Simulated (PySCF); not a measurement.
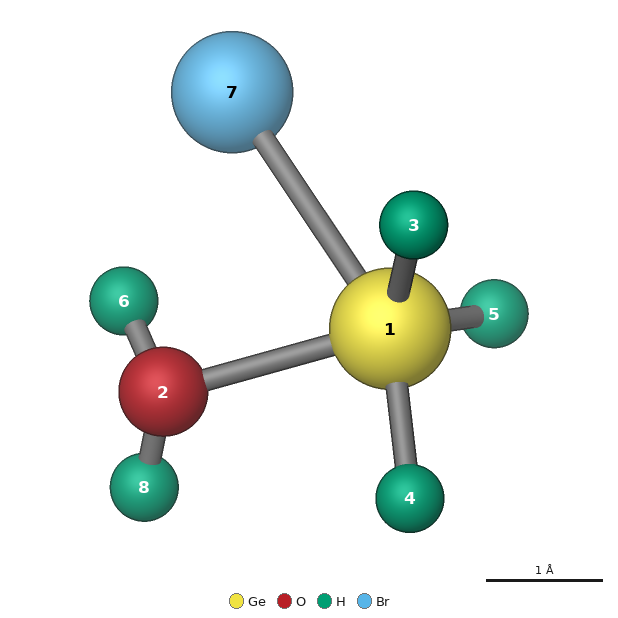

Orthographic view with a scale bar. The computed structure is the end point of a PBE0-D4/def2-TZVP saddle-point search.

Reconstruct the coordinates (Å) as seen: x to the right, y up, z towards the viewer, origin at the mean of the atomic positions.

```xyz
8
BrGeH5O
Ge   0.81   0.01   0.27
O   -1.16  -0.54   0.10
H    1.02   0.91   1.49
H    0.98  -1.46   0.75
H    1.72   0.14  -0.95
H   -1.50   0.25  -0.42
Br  -0.56   2.06  -0.88
H   -1.32  -1.37  -0.37
```

The run behind this (8 atoms in its input) took 99 s on 4 threads of Intel Xeon 6975P-C. The host was shared with other jobs.
